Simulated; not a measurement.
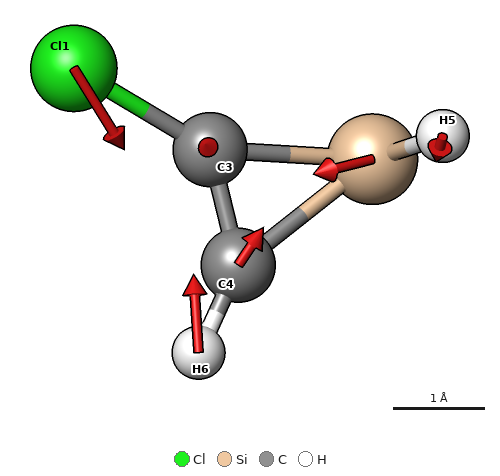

A relaxation of C₂H₂ClSi (charge −1). The starting structure is drawn; red arrows show the displacements, 20 times their true length. The two geometries are superimposed by the best rigid fit.

A ball-and-stick model, seen face on.



These are results of RKS PBE0-D4/def2-TZVPD, not measurements. (force threshold 0.005 eV/Å; at most 200 steps)

Describe the change and its energy.

Answer. The energy falls by 5.34 kJ/mol in 6 accepted moves (8 points after the start). The largest force component goes from 0.77 to 0.0023 eV/Å. The line search rejected the trial steps at points 3, 7 of the run, counted from 0. The atom that moves furthest after the best rigid fit is the Cl atom (0.057 Å). Largest moves by element: Cl 0.057 Å, H 0.044 Å, Si 0.041 Å, C 0.026 Å. Near-neighbour distances that change, for instance: C–Si 2.022 → 1.963 Å, C–Cl 1.829 → 1.770 Å, C–Si 1.930 → 1.899 Å, H–Si 1.586 → 1.568 Å. Among the angles between lasting bonds that change: C–C–H 139.8° → 137.5°. The run took 68 s on 2 threads of Intel Xeon Platinum 8175M @ 2.50GHz, with other jobs on the host.
